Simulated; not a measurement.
**BeZn₂Se₃: geometry relaxation (part 1 of 2)**

- system: BeZn₂Se₃ (P31m, 12 atoms in the cell)
- method: DFT, PBE, plane waves, PAW, no spin polarisation

The structure was made by a generator, so it may or may not be a known phase.

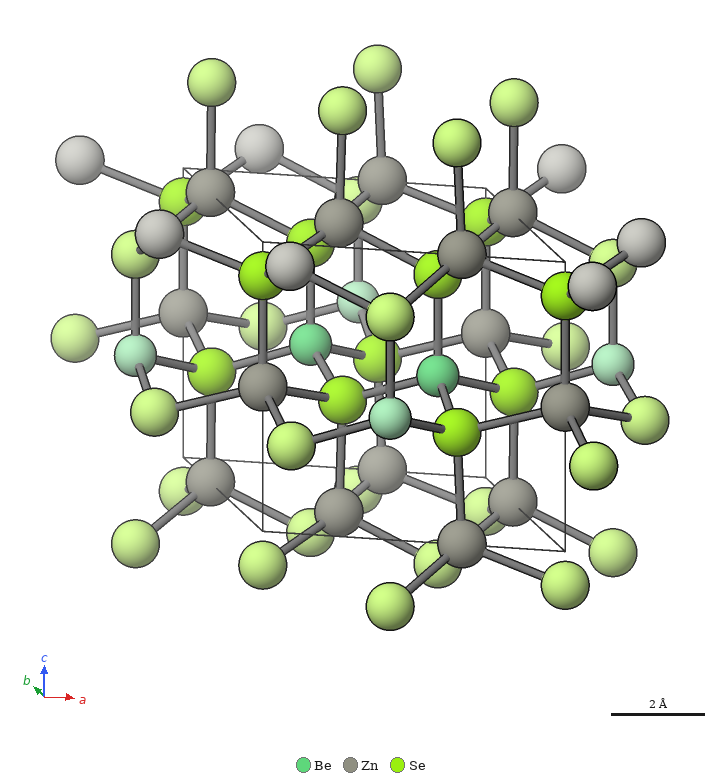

Fig. 1: The structure as given in the input (ball-and-stick view of the cell of the calculation, seen at an oblique angle; neighbours outside the cell are drawn fainter). An atom can appear more than once, as a periodic image. Near neighbours in the periodic cell (some may lie outside the picture): Be has 4 Se at 2.25 to 2.30 Å; Zn has 4 Se at 2.44 to 2.53 Å; Se has 2 Be at 2.30 Å and 2 Zn at 2.47 to 2.53 Å; Se has 1 Be at 2.25 Å and 3 Zn at 2.44 Å; Se has 4 Zn at 2.44 to 2.47 Å.

Input
```yaml
crystal:
  lattice:
    - [6.7729402164, 0.0, 0.0]
    - [-3.3864701082, 5.8655382858, 0.0]
    - [0.0, 0.0, 6.4466022]
  atoms:
    - { symbol: Be, position: [0.6666666667, 0.3333333333, 0.499615] }
    - { symbol: Be, position: [0.3333333333, 0.6666666667, 0.499615] }
    - { symbol: Zn, position: [0.34155, 0.34155, 0.003328] }
    - { symbol: Zn, position: [0.0, 0.65845, 0.003328] }
    - { symbol: Zn, position: [0.65845, 0.0, 0.003328] }
    - { symbol: Zn, position: [0.0, 0.0, 0.499436] }
    - { symbol: Se, position: [0.357835, 0.357835, 0.386786] }
    - { symbol: Se, position: [0.0, 0.642165, 0.386786] }
    - { symbol: Se, position: [0.642165, 0.0, 0.386786] }
    - { symbol: Se, position: [0.6666666667, 0.3333333333, 0.848852] }
    - { symbol: Se, position: [0.3333333333, 0.6666666667, 0.848852] }
    - { symbol: Se, position: [0.0, 0.0, 0.883287] }
basis:
  ecutwfc: 420
kpoints:
  mp_grid: { grid: [6, 6, 4] }
hamiltonian:
  xc: pbe
scf:
  occupations: { method: fixed }
  mixing: { preconditioner: kerker }
output:
  forces: true
  eigenvalues: true
  stress: true
relax:
  adjacent_minimum: "off"
  f_tol: 0.1
  max_steps: 60
  cell: { stress_tol: 0.01 }
  max_displacement: 0.1
```

Run on 4 threads of AMD EPYC (Zen 3), 192 GiB of memory available, shared host.

Run as:
```bash
dft run input.yaml --threads 4 --pin off --max-ram 8192MiB --backend cpu --events-out ev --progress --plain --runs-dir out
```

What the program printed
```
Engine: dft, x86_64-unknown-linux-gnu
Pseudopotentials: kind: paw
Pseudopotential: Be, paw, valence charge 2, recommended cutoff 420 eV (normal), Be.paw
Pseudopotential: Zn, paw, valence charge 12, recommended cutoff 420 eV (normal), Zn.paw
Pseudopotential: Se, paw, valence charge 16, recommended cutoff 420 eV (normal), Se.paw
Functional definition: PBE
  parameter kappa = 0.804
  parameter beta = 0.06672455060314922
  exchange = pbe_x(kappa = kappa, mu = beta*pi^2/3)
  correlation = pbe_c(beta = beta)
Crystal: 12 atoms, lattice volume = 256.104 Å³
Basis set: ecut = 420 eV, 5025 PW (Γ), exchange–correlation on 96×96×90 points (8 copies of the dense FFT grid, shifted against one another)
Bands: 89, of which v1, the nominal top of the filled ones, is band 74 counted from 1 (73 counted from 0)
Symmetry: 6 space group operations
Space group: P31m (ITA 157), of the structure as read, at distance tolerance 6.4e-5 Å
k-points: 24 of 144 (time reversal used)
Non-local potential: Be, projectors of the file, l = 0: 2, l = 1: 2, l = 2: 1
Non-local potential: Zn, projectors of the file, l = 0: 2, l = 1: 2, l = 2: 3, l = 3: 1
Non-local potential: Se, projectors of the file, l = 0: 2, l = 1: 2, l = 2: 3, l = 3: 1
PAW form: soft (Blöchl's): semilocal exchange-correlation on the pseudo side does not see the compensation charge
PAW one-centre angular grid: Be, 110 points (default); XC on 64 Gauss nodes
PAW one-centre angular grid: Zn, 590 points (default); XC on 64 Gauss nodes
PAW one-centre angular grid: Se, 590 points (default); XC on 64 Gauss nodes
Initial density: superposition of atomic densities (neutral atoms: chi_scale 0, normalization atom), corrected by the library's trained network
Initial wavefunctions: pseudopotential atomic-orbital guess
Functional: x = pbe(κ = 0.804, μ = 0.2195149727645171), c = pbe(β = 0.06672455060314922)
SCF iter   1: F=—  HF=-46284.672137 eV  |F-HF|=—  |Δ(HF+E_count)|=         —  Δρ=8.27e-4  dr2=4.29e-3  ethr=1.77e-3  ⟨swp⟩=5.2  Hψ=7328  notcnv=0  defer=254
SCF iter   2: F=—  HF=-46284.671906 eV  |F-HF|=—  |Δ(HF+E_count)|=   2.31e-4  Δρ=5.46e-4  dr2=2.56e-3  ethr=2.90e-6  ⟨swp⟩=2.1  Hψ=3563  notcnv=0  defer=308
SCF iter   3: F=—  HF=-46284.671642 eV  |F-HF|=—  |Δ(HF+E_count)|=   2.64e-4  Δρ=3.48e-4  dr2=6.17e-4  ethr=1.73e-6  ⟨swp⟩=2.0  Hψ=3022  notcnv=0  defer=308
SCF iter   4: F=—  HF=-46284.671428 eV  |F-HF|=—  |Δ(HF+E_count)|=   2.14e-4  Δρ=1.82e-4  dr2=3.06e-4  ethr=4.17e-7  ⟨swp⟩=2.0  Hψ=3651  notcnv=0  defer=251
SCF iter   5: F=—  HF=-46284.671398 eV  |F-HF|=—  |Δ(HF+E_count)|=   3.08e-5  Δρ=1.23e-4  dr2=1.01e-4  ethr=2.07e-7  ⟨swp⟩=2.0  Hψ=3690  notcnv=0  defer=224
SCF iter   6: F=—  HF=-46284.671361 eV  |F-HF|=—  |Δ(HF+E_count)|=   3.70e-5  Δρ=6.80e-5  dr2=3.32e-5  ethr=6.81e-8  ⟨swp⟩=2.0  Hψ=3691  notcnv=0  defer=222
SCF iter   7: F=—  HF=-46284.671391 eV  |F-HF|=—  |Δ(HF+E_count)|=   3.03e-5  Δρ=2.99e-5  dr2=6.87e-6  ethr=2.25e-8  ⟨swp⟩=2.0  Hψ=2831  notcnv=0  defer=222
SCF iter   8: F=—  HF=-46284.671392 eV  |F-HF|=—  |Δ(HF+E_count)|=   9.40e-7  Δρ=1.11e-5  dr2=1.09e-6  ethr=4.64e-9  ⟨swp⟩=2.0  Hψ=3187  notcnv=0  defer=222
SCF iter   9: F=—  HF=-46284.671392 eV  |F-HF|=—  |Δ(HF+E_count)|=   5.62e-8  Δρ=7.17e-6  dr2=3.64e-7  ethr=7.37e-10  ⟨swp⟩=2.0  Hψ=3331  notcnv=0  defer=222
SCF iter  10: F=-46284.671392 eV  HF=-46284.671392 eV  |F-HF|=3.52e-8  |Δ(HF+E_count)|=  3.06e-10  Δρ=4.28e-6  dr2=8.19e-8  ethr=6.76e-11  ⟨swp⟩=10.1  Hψ=12114  notcnv=0
SCF 1 converged in 10 iterations: F = -46284.671392 eV  dr2 = 8.19e-8
  greatest PAW one-centre occupation: 1.000 electrons in one spin orbital (limit 2), on the Se atom at site 10 (counted from 0), in its partial waves of l = 2
relax step   1: F+E_penalty+E_count = -46284.67139177 eV  Δ(F+E_penalty+E_count) = +0.000e0 eV  max|allowed force component| = 3.412e-3 eV/Å  Δτ_max = 0.0000 Å  P = +0.001 GPa  Ω = 256.104 Å³  (10 SCF iters, dr2 threshold 1.00e-7 eV, accepted)
Initial density: handed on by an earlier stage of this run
Initial wavefunctions: pseudopotential atomic-orbital guess (no wavefunctions were taken with the density)
iter 1 solved again at ethr=8.11e-8 eV; its pass at ethr=3.10e-3 eV (dr2=1.20e-4 eV) is discarded
SCF iter   1: F=—  HF=-46284.671357 eV  |F-HF|=—  |Δ(HF+E_count)|=         —  Δρ=4.40e-6  dr2=8.72e-8  ethr=8.11e-8  ⟨swp⟩=3.0  Hψ=13182  notcnv=0  defer=311
SCF iter   2: F=—  HF=-46284.671392 eV  |F-HF|=—  |Δ(HF+E_count)|=   3.44e-5  Δρ=2.54e-6  dr2=5.17e-8  ethr=5.89e-11  ⟨swp⟩=2.4  Hψ=3681  notcnv=0  defer=257
SCF iter   3: F=—  HF=-46284.671392 eV  |F-HF|=—  |Δ(HF+E_count)|=   5.38e-9  Δρ=1.88e-6  dr2=3.64e-8  ethr=3.49e-11  ⟨swp⟩=2.0  Hψ=2369  notcnv=0  defer=257
SCF iter   4: F=—  HF=-46284.671392 eV  |F-HF|=—  |Δ(HF+E_count)|=   1.08e-8  Δρ=1.02e-6  dr2=4.91e-9  ethr=2.46e-11  ⟨swp⟩=2.0  Hψ=2957  notcnv=0  defer=257
SCF iter   5: F=—  HF=-46284.671392 eV  |F-HF|=—  |Δ(HF+E_count)|=  2.91e-11  Δρ=4.99e-7  dr2=1.11e-9  ethr=3.32e-12  ⟨swp⟩=2.0  Hψ=2826  notcnv=0  defer=257
SCF iter   6: F=—  HF=-46284.671392 eV  |F-HF|=—  |Δ(HF+E_count)|=  3.06e-10  Δρ=2.84e-7  dr2=3.16e-10  ethr=1.00e-12  ⟨swp⟩=2.0  Hψ=3330  notcnv=0  defer=257
SCF iter   7: F=—  HF=-46284.671392 eV  |F-HF|=—  |Δ(HF+E_count)|=  1.24e-10  Δρ=1.96e-7  dr2=1.55e-10  ethr=1.00e-12  ⟨swp⟩=2.0  Hψ=2384  notcnv=0  defer=257
SCF iter   8: F=—  HF=-46284.671392 eV  |F-HF|=—  |Δ(HF+E_count)|=  7.28e-12  Δρ=8.63e-8  dr2=5.99e-11  ethr=1.00e-12  ⟨swp⟩=1.5  Hψ=1940  notcnv=0  defer=257
SCF iter   9: F=—  HF=-46284.671392 eV  |F-HF|=—  |Δ(HF+E_count)|=    0.00e0  Δρ=4.05e-8  dr2=1.85e-11  ethr=1.00e-12  ⟨swp⟩=1.0  Hψ=1914  notcnv=0  defer=257
SCF iter  10: F=-46284.671392 eV  HF=-46284.671392 eV  |F-HF|=0.00e0  |Δ(HF+E_count)|=  1.46e-11  Δρ=1.80e-8  dr2=3.22e-12  ethr=1.00e-12  ⟨swp⟩=11.1  Hψ=12958  notcnv=0
SCF 2 converged in 10 iterations: F = -46284.671392 eV  dr2 = 3.22e-12
relax step   2: F+E_penalty+E_count = -46284.67139182 eV  Δ(F+E_penalty+E_count) = -5.173e-8 eV  max|allowed force component| = 3.417e-3 eV/Å  Δτ_max = 0.0000 Å  P = +0.001 GPa  Ω = 256.104 Å³  stress off target by 1.35e-3 GPa  SCF on the basis re-selected at this cell (its energy is not comparable with the rows above)  (10 SCF iters)
```

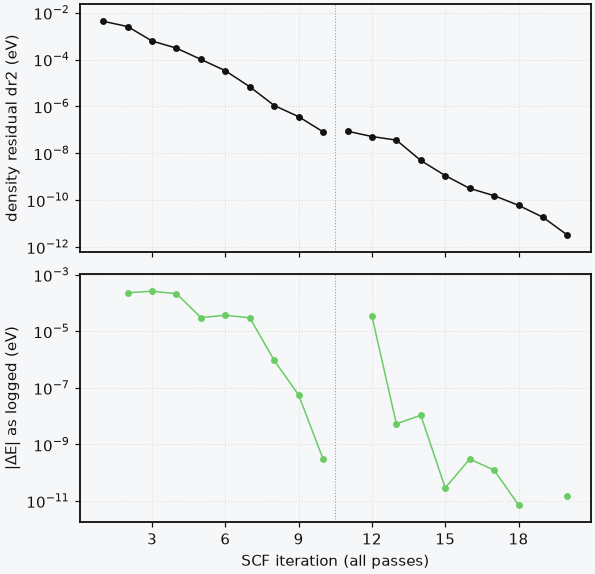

Fig. 2: Convergence of the self-consistent field: density residual dr2 and size of the energy change against the SCF iteration. The dotted lines part the SCF passes of the relaxation: geometry steps, rejected trials and re-solves on a re-selected basis. The passes take 10 and 10 iterations.

```
basis re-selected at this cell: Δ(F+E_penalty+E_count) = -5.173e-8 eV, ΔP = -0.000 GPa vs the last step (what re-selecting the basis moved, of the pressure what is left beyond the Pulay correction that the steps carried, after the strain that the cell walked since its last selection, with what the two solves' SCF thresholds leave and, on support functions, any second-order correction that the steps lacked; it is no measure of the basis error at this ecutwfc). This SCF's stress stands 1.35e-3 GPa from its target on what of the cell is left free (relax.cell.stress_tol is 1.00e-2 GPa) and its largest allowed force component is 3.42e-3 eV/Å (relax.f_tol is 1.00e-1 eV/Å): within both
SCF converged after 10 iterations
Free energy (F): -46284.671392 eV
Harris-Foulkes:  -46284.671392 eV  (|F-HF|=0.00e0)
Internal energy: -46284.671392 eV  (E = F + TS)
E sigma→0 (E₀):  -46284.671392 eV
Fermi energy:    6.650908 eV
--- Per-component energies (eV) ---
  E_band       = -2325.383403
  E_kinetic    = 1273.951585
  E_local      = -23038.342263  (includes V_loc(G=0)·N_el)
  E_nonlocal   = -1109.791516
  E_hartree    = 10831.407758
  E_xc         = -1211.978838
  E_vxc        = -836.656171  (∫ρ·V_xc dr)
  E_paw        = -18899.071893  (= ΣΔE_a)
  E_vpaw       = -277.355728  (= ΣTr[D̂ρ^β])
  E_aug_tail   = -0.004850  (compensation charges beyond the density's cutoff)
  E_ewald      = -14130.841374
  E_smearing   = -0.000000  (= −TS)
  E_closure    = 0.000000  (closes the sum)
  Σ components = -46284.671392   (vs F -46284.671392, Δ=0.00e0)
--- Forces (eV/Å), atoms counted from 1 ---
  atom   1  Be     0.00000000     0.00000000    -0.00282859
  atom   2  Be     0.00000000     0.00000000    -0.00282859
  atom   3  Zn     0.00058993     0.00102179    -0.00167073
  atom   4  Zn     0.00058993    -0.00102179    -0.00167073
  atom   5  Zn    -0.00117987    -0.00000000    -0.00167073
  atom   6  Zn     0.00000000     0.00000000     0.00101605
  atom   7  Se     0.00039329     0.00068120     0.00131406
  atom   8  Se     0.00039329    -0.00068120     0.00131406
  atom   9  Se    -0.00078658     0.00000000     0.00131406
  atom  10  Se    -0.00000000     0.00000000     0.00341666
  atom  11  Se    -0.00000000    -0.00000000     0.00341666
  atom  12  Se    -0.00000000     0.00000000    -0.00112751
  max |Σ_I F_I| component: 5.32e-6 eV/Å
--- Stress (GPa, compression-positive) ---
        0.001350       0.000000      -0.000000
        0.000000       0.001350       0.000000
       -0.000000       0.000000       0.001105
  P = ⅓ Tr σ = 0.0013 GPa (0.013 kbar)
--- Band table (eV; the first three rows and the last of 24) ---
```

Cost: the run behind this (12 atoms in its input) took 60 s (wall time) on 4 threads of AMD EPYC 7R43 (Zen 3). The machine was shared with other jobs. The program was a development build.
